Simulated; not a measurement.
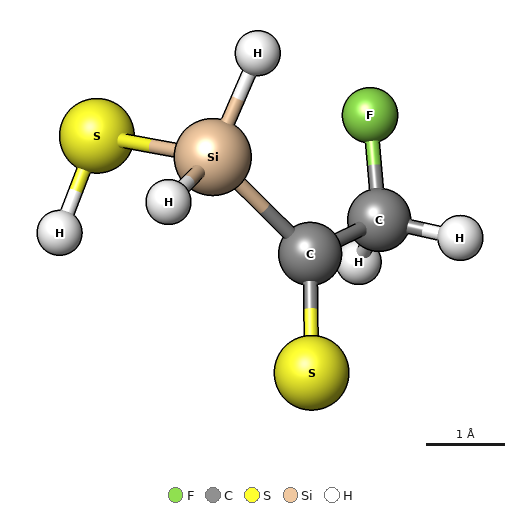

Fig. 1: The starting structure (ball-and-stick view, seen at a tilt).

**Run report: C2H5FS2Si, nudged elastic band**

The run: nudged elastic band of C2H5FS2Si, SMILES FCC(=S)[SiH2]S. Method and program: RKS r2SCAN-D4/def2-SVP.

It belongs to a series of runs on one base structure; here: band between the two ends.

## The input
```yaml
crystal:
  periodic: [false, false, false]
  atoms:
    - { symbol: F, position_ang: [-1.595127, 1.252447, -0.057673] }
    - { symbol: C, position_ang: [-1.435892, 0.173389, 0.790466] }
    - { symbol: C, position_ang: [-0.331196, -0.727995, 0.32424] }
    - { symbol: S, position_ang: [0.001094, -2.131145, 1.095926] }
    - { symbol: Si, position_ang: [0.767482, -0.124573, -1.110908] }
    - { symbol: S, position_ang: [1.972978, 1.490059, -0.352388] }
    - { symbol: H, position_ang: [-1.206148, 0.548303, 1.805059] }
    - { symbol: H, position_ang: [-2.386395, -0.38862, 0.841938] }
    - { symbol: H, position_ang: [-0.009177, 0.445875, -2.243902] }
    - { symbol: H, position_ang: [1.60089, -1.278533, -1.539507] }
    - { symbol: H, position_ang: [2.687091, 0.683794, 0.467248] }
basis:
  gaussian: { orbitals: def2-SVP }
hamiltonian:
  xc: r2scan
  dispersion: d4
neb:
  order_check: false
  images: 6
  f_tol: 0.03
  max_iterations: 54
  initial_path: idpp
  climbing: false
  final_atoms:
    - { symbol: F, position_ang: [-2.17673137, -0.21187396, 1.8205657] }
    - { symbol: C, position_ang: [-1.56100062, 0.12635694, 0.65398043] }
    - { symbol: C, position_ang: [-0.23235344, -0.52379109, 0.45006406] }
    - { symbol: S, position_ang: [0.44156513, -1.55275976, 1.52364084] }
    - { symbol: Si, position_ang: [0.7965693, -0.07518324, -1.0876474] }
    - { symbol: S, position_ang: [2.32185881, 1.2992414, -0.47057819] }
    - { symbol: H, position_ang: [-2.21952399, -0.13421928, -0.20158608] }
    - { symbol: H, position_ang: [-1.41665004, 1.22716673, 0.61595717] }
    - { symbol: H, position_ang: [-0.00417137, 0.67516991, -2.10189704] }
    - { symbol: H, position_ang: [1.32721816, -1.34049411, -1.66124876] }
    - { symbol: H, position_ang: [2.78881942, 0.45338745, 0.47924827] }
```

Command:
```bash
dft run input.yaml --threads 2 --pin off --max-ram 3072MiB --backend cpu --events-out ev --progress --plain --runs-dir out
```

## The program's output
```
Engine: dft, x86_64-unknown-linux-gnu
Functional definition: r2SCAN
  parameter k0 = 0.174
  parameter k1 = 0.065
  parameter a1 = 4.9479
  exchange = r2scan_x(k0 = k0, k1 = k1, a1 = a1)
  correlation = r2scan_c
1360 factors; their error is unknown
mean field evaluation 1: about -34398.2136 eV, gradient 4.4e1 eV
mean field evaluation 2: about -34384.5167 eV, gradient 7.8e1 eV
mean field evaluation 4: about -34403.1363 eV, gradient 5.9e0 eV
mean field evaluation 8: about -34403.1240 eV, gradient 2.4e-1 eV
mean field evaluation 16: about -34403.1241 eV, gradient 5.2e-5 eV
mean field -34403.12411493 eV, -1264.2914919487 hartree, gradient 1.2e-5 eV, S^2 0.000000; 0 other end points of the search recorded, 0 dependent functions left out
the calculation of the forces begins
reference -34403.12412455 eV, -1264.2914923023 hartree; 36, 36 occupied and 85, 85 virtual orbitals, 1360 factors
1360 factors; their error is unknown
mean field evaluation 32: about -34403.0707 eV, gradient 6.9e-4 eV
mean field -34403.07067916 eV, -1264.2895282202 hartree, gradient 1.0e-5 eV, S^2 0.000000; 0 other end points of the search recorded, 0 dependent functions left out
[... from here on the field's lines of each further geometry are left out, up to the last ...]
NEB iter   1: max|band force component| = 1.763e0 eV/Å  barrier→ = 0.4140 eV  barrier← = 0.3595 eV  Δτ_max = 0.1161 Å  (242 SCF iters)
NEB iter   2: max|band force component| = 8.391e-1 eV/Å  barrier→ = 0.3236 eV  barrier← = 0.2692 eV  Δτ_max = 0.1854 Å  (190 SCF iters)
NEB iter   3: max|band force component| = 4.983e-1 eV/Å  barrier→ = 0.3398 eV  barrier← = 0.2853 eV  Δτ_max = 0.1087 Å  (185 SCF iters)
NEB iter   4: max|band force component| = 1.581e-1 eV/Å  barrier→ = 0.2962 eV  barrier← = 0.2417 eV  Δτ_max = 0.0164 Å  (191 SCF iters)
NEB iter   5: max|band force component| = 7.695e-2 eV/Å  barrier→ = 0.2949 eV  barrier← = 0.2405 eV  Δτ_max = 0.0376 Å  (201 SCF iters)
NEB iter   6: max|band force component| = 4.723e-2 eV/Å  barrier→ = 0.2938 eV  barrier← = 0.2394 eV  Δτ_max = 0.0203 Å  (194 SCF iters)
NEB iter   7: max|band force component| = 3.692e-2 eV/Å  barrier→ = 0.2934 eV  barrier← = 0.2390 eV  Δτ_max = 0.1070 Å  (190 SCF iters)
NEB iter   8: max|band force component| = 6.973e-2 eV/Å  barrier→ = 0.2914 eV  barrier← = 0.2369 eV  Δτ_max = 0.0537 Å  (195 SCF iters)
NEB iter   9: max|band force component| = 7.883e-2 eV/Å  barrier→ = 0.2897 eV  barrier← = 0.2353 eV  Δτ_max = 0.0269 Å  (194 SCF iters)
NEB iter  10: max|band force component| = 5.486e-2 eV/Å  barrier→ = 0.2888 eV  barrier← = 0.2343 eV  Δτ_max = 0.0269 Å  (195 SCF iters)
NEB iter  11: max|band force component| = 4.107e-2 eV/Å  barrier→ = 0.2871 eV  barrier← = 0.2327 eV  Δτ_max = 0.0269 Å  (193 SCF iters)
NEB iter  12: max|band force component| = 3.037e-2 eV/Å  barrier→ = 0.2859 eV  barrier← = 0.2314 eV  Δτ_max = 0.0269 Å  (193 SCF iters)
the calculation of the forces begins
reference -34403.02785917 eV, -1264.2879546146 hartree; 36, 36 occupied and 85, 85 virtual orbitals, 1360 factors
1360 factors; their error is unknown
mean field -34402.83911016 eV, -1264.2810182166 hartree, gradient 2.5e-5 eV, S^2 0.000000; 1 other end points of the search recorded, 0 dependent functions left out
the calculation of the forces begins
reference -34402.83911950 eV, -1264.2810185596 hartree; 36, 36 occupied and 85, 85 virtual orbitals, 1360 factors
NEB iter  13: max|band force component| = 2.729e-2 eV/Å  barrier→ = 0.2847 eV  barrier← = 0.2303 eV  Δτ_max = 0.0000 Å  (376 SCF iters)
```

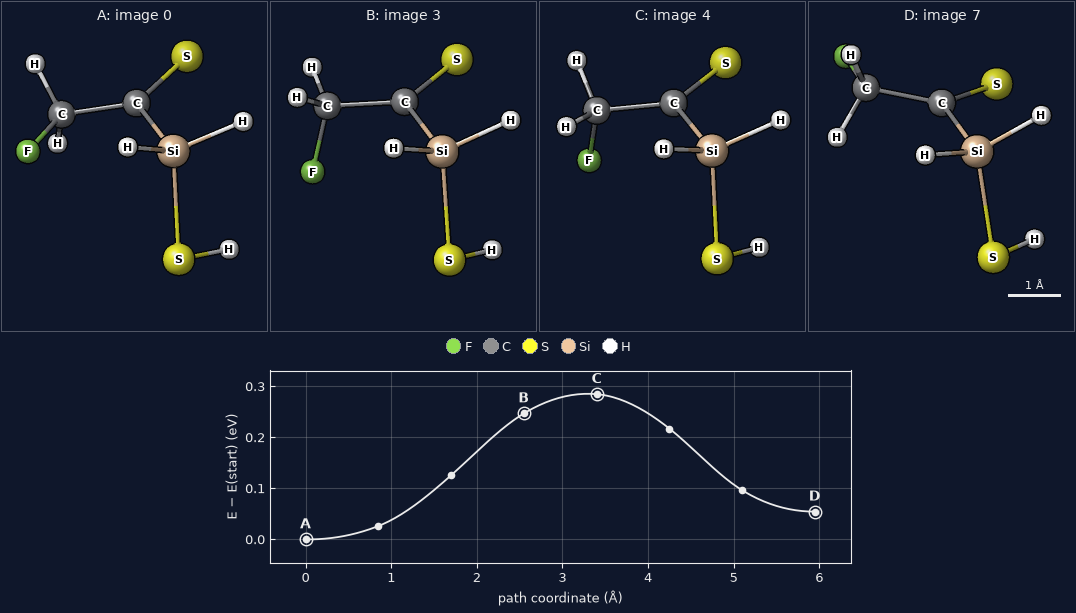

Fig. 2: Images of the last band (counted from 0; ball-and-stick, seen at a tilt) above the energy along the path; the line is a cubic interpolation that uses the forces. The highest image is number 4, 0.285 eV above the start and 0.230 eV above the end; the end lies 0.054 eV above the start. The path is 5.95 Å long. The band converged in 13 iterations.

```
Total energy: -34402.92338928 eV, -1264.2841154171 hartree
Atom 0 at    -0.812572     1.458542     1.576012 Å, force     0.004023     0.005263     0.009877 eV/Å
Atom 1 at    -1.312699     0.334459     0.954571 Å, force     0.003161    -0.014640     0.002926 eV/Å
Atom 2 at    -0.149520    -0.569783     0.573402 Å, force     0.016643    -0.003577     0.008238 eV/Å
Atom 3 at     0.624418    -1.446164     1.715337 Å, force    -0.011467    -0.002207    -0.002941 eV/Å
Atom 4 at     0.558082    -0.515500    -1.183915 Å, force    -0.003952     0.013859    -0.008413 eV/Å
Atom 5 at     1.653467     1.325106    -1.366721 Å, force    -0.003702    -0.006257    -0.001835 eV/Å
Atom 6 at    -1.975867    -0.200478     1.657484 Å, force    -0.005729     0.005503    -0.009301 eV/Å
Atom 7 at    -1.889395     0.652717     0.067449 Å, force     0.007597     0.009733    -0.000374 eV/Å
Atom 8 at    -0.529210    -0.393601    -2.200469 Å, force     0.004689    -0.005844     0.003861 eV/Å
Atom 9 at     1.392569    -1.723612    -1.412646 Å, force     0.004012    -0.010934    -0.000206 eV/Å
Atom 10 at     2.506326     1.021315    -0.360005 Å, force    -0.015274     0.009102    -0.001831 eV/Å
Dipole moment:    -0.184737    -0.220359    -0.190281 e Å
this run last wrote the band of iteration 13 to [file]
```

## The last band as extended XYZ (Å, eV, eV/Å)
```
11
Properties=species:S:1:pos:R:3:forces:R:3 image=0 energy=-34403.20809
F    -1.5951    1.2524   -0.0577    0.0015  -0.0006   0.0010
C    -1.4359    0.1734    0.7905   -0.0058   0.0041   0.0033
C    -0.3312   -0.7280    0.3242    0.0017  -0.0118  -0.0051
S     0.0011   -2.1311    1.0959    0.0002   0.0110  -0.0052
Si    0.7675   -0.1246   -1.1109    0.0010   0.0018   0.0124
S     1.9730    1.4901   -0.3524    0.0025  -0.0034   0.0009
H    -1.2061    0.5483    1.8051   -0.0012  -0.0012  -0.0002
H    -2.3864   -0.3886    0.8419    0.0035   0.0006   0.0001
H    -0.0092    0.4459   -2.2439   -0.0010  -0.0001  -0.0016
H     1.6009   -1.2785   -1.5395    0.0015  -0.0028  -0.0015
H     2.6871    0.6838    0.4672   -0.0040   0.0024  -0.0041
11
Properties=species:S:1:pos:R:3:forces:R:3 image=1 energy=-34403.18191
F    -1.3736    1.4236    0.2484   -0.0166   0.0042  -0.0408
C    -1.4331    0.1840    0.8525    0.0002  -0.0275   0.0063
C    -0.2716   -0.6755    0.4485   -0.0123   0.0112  -0.0020
S     0.1471   -2.0034    1.3040   -0.0061  -0.0123  -0.0057
Si    0.7143   -0.1660   -1.1016   -0.0020   0.0069  -0.0103
S     2.0041    1.4891   -0.6375    0.0042  -0.0022   0.0186
H    -1.4819    0.3065    1.9485    0.0222   0.0294   0.0029
H    -2.3635   -0.3204    0.5233   -0.0051  -0.0168   0.0303
H    -0.1910    0.3170   -2.1812    0.0063   0.0080   0.0003
H     1.4928   -1.3591   -1.5281    0.0037   0.0063  -0.0019
H     2.8221    0.7470    0.1436    0.0054  -0.0072   0.0023
11
Properties=species:S:1:pos:R:3:forces:R:3 image=2 energy=-34403.08251
F    -1.1273    1.5442    0.6777   -0.0335   0.0106  -0.0873
C    -1.3999    0.2122    0.9102    0.0237  -0.0148   0.0044
C    -0.2189   -0.6386    0.5256   -0.0261   0.0210  -0.0032
S     0.2913   -1.8783    1.4580   -0.0233  -0.0382  -0.0149
Si    0.6657   -0.2539   -1.1198    0.0106   0.0156   0.0032
S     1.9450    1.4609   -0.9545    0.0129   0.0032   0.0174
H    -1.6791    0.0621    1.9667    0.0369   0.0474   0.0323
H    -2.2570   -0.0783    0.2690   -0.0237  -0.0701   0.0383
H    -0.3408    0.1140   -2.1578    0.0047   0.0265   0.0084
H     1.4193   -1.4787   -1.5014   -0.0034   0.0133  -0.0019
H     2.7674    0.8775   -0.0531    0.0212  -0.0145   0.0032
11
Properties=species:S:1:pos:R:3:forces:R:3 image=3 energy=-34402.96117
F    -0.9172    1.5443    1.1381   -0.0106   0.0194  -0.0608
C    -1.3707    0.2544    0.9407    0.0081  -0.0064   0.0170
C    -0.1868   -0.6082    0.5493   -0.0115   0.0086   0.0005
S     0.4792   -1.6658    1.6003   -0.0219  -0.0356  -0.0111
Si    0.6119   -0.3742   -1.1624    0.0168   0.0083   0.0110
S     1.8201    1.3989   -1.1862    0.0139   0.0082   0.0008
H    -1.8332   -0.1201    1.8691    0.0269   0.0192   0.0333
H    -2.1210    0.2740    0.1279   -0.0232  -0.0442   0.0053
H    -0.4426   -0.1242   -2.1894    0.0071   0.0203   0.0047
H     1.3913   -1.6029   -1.4712   -0.0072   0.0029  -0.0016
H     2.6346    0.9667   -0.1957    0.0015  -0.0004   0.0008
11
Properties=species:S:1:pos:R:3:forces:R:3 image=4 energy=-34402.92338
F    -0.8126    1.4585    1.5760    0.0040   0.0053   0.0099
C    -1.3127    0.3345    0.9546    0.0032  -0.0146   0.0029
C    -0.1495   -0.5698    0.5734    0.0166  -0.0036   0.0082
S     0.6244   -1.4462    1.7153   -0.0115  -0.0022  -0.0029
Si    0.5581   -0.5155   -1.1839   -0.0040   0.0139  -0.0084
S     1.6535    1.3251   -1.3667   -0.0037  -0.0063  -0.0018
H    -1.9759   -0.2005    1.6575   -0.0057   0.0055  -0.0093
H    -1.8894    0.6527    0.0674    0.0076   0.0097  -0.0004
H    -0.5292   -0.3936   -2.2005    0.0047  -0.0058   0.0039
H     1.3926   -1.7236   -1.4126    0.0040  -0.0109  -0.0002
H     2.5063    1.0213   -0.3600   -0.0153   0.0091  -0.0018
11
Properties=species:S:1:pos:R:3:forces:R:3 image=5 energy=-34402.99071
F    -0.9457    1.3244    1.9433   -0.0317  -0.0349   0.0610
C    -1.2576    0.4140    0.9674   -0.0040   0.0101   0.0059
C    -0.0773   -0.4698    0.6292    0.0278  -0.0016   0.0104
S     0.8480   -1.1353    1.8012    0.0208   0.0378   0.0050
Si    0.4926   -0.6300   -1.1696   -0.0140   0.0008  -0.0068
S     1.5816    1.1866   -1.5492   -0.0068  -0.0106  -0.0143
H    -2.0748   -0.2376    1.3364   -0.0223  -0.0213  -0.0601
H    -1.6265    0.9547    0.0770    0.0509   0.0535  -0.0006
H    -0.6409   -0.5761   -2.1408   -0.0056  -0.0150   0.0061
H     1.3054   -1.8622   -1.3327   -0.0045  -0.0159   0.0031
H     2.4609    0.9741   -0.5415   -0.0107  -0.0028  -0.0097
11
Properties=species:S:1:pos:R:3:forces:R:3 image=6 energy=-34403.11161
F    -1.1680    1.1155    2.1940   -0.0395  -0.0445   0.0295
C    -1.2226    0.4754    0.9905    0.0007  -0.0042   0.0179
C    -0.0067   -0.3478    0.6904    0.0100   0.0129   0.0095
S     1.0505   -0.8222    1.8420    0.0211   0.0310   0.0032
Si    0.4370   -0.7053   -1.1201   -0.0095   0.0015  -0.0062
S     1.5534    1.0168   -1.7612   -0.0009  -0.0124  -0.0154
H    -2.1001   -0.2060    0.9817   -0.0048  -0.0050  -0.0584
H    -1.3823    1.2194    0.1856    0.0360   0.0405   0.0130
H    -0.7547   -0.7189   -2.0217   -0.0059  -0.0063   0.0111
H     1.1965   -1.9793   -1.1961   -0.0090  -0.0102   0.0090
H     2.4625    0.8955   -0.7649    0.0017  -0.0033  -0.0131
11
Properties=species:S:1:pos:R:3:forces:R:3 image=7 energy=-34403.15365
F    -2.2558   -0.3989    1.6882   -0.0051   0.0021   0.0015
C    -1.6034   -0.0140    0.5566    0.0022  -0.0117  -0.0123
C    -0.2108   -0.5402    0.4416    0.0019   0.0147   0.0094
S     0.4876   -1.4946    1.5672   -0.0010  -0.0027  -0.0015
Si    0.8649   -0.0100   -1.0370   -0.0005  -0.0040  -0.0022
S     2.2171    1.5038   -0.3471   -0.0033  -0.0009  -0.0011
H    -2.1817   -0.3405   -0.3337   -0.0004  -0.0004   0.0069
H    -1.5585    1.0952    0.5130    0.0033   0.0013  -0.0001
H     0.0623    0.6557   -2.1074   -0.0004   0.0036   0.0010
H     1.5434   -1.2252   -1.5610    0.0024  -0.0008  -0.0026
H     2.7006    0.7118    0.6401    0.0009  -0.0012   0.0009
```

## Summary

```tsv
quantity	value
outcome	converged
barrier, forward	0.285 eV
barrier, backward	0.230 eV
hardware	2 threads of Intel Xeon @ 2.90GHz (Ice Lake), 16 GiB of memory available, shared host
wall time	5 min (CPU time 9.8 min)
peak memory	0.22 GiB
```

The order of the saddle point was not checked.
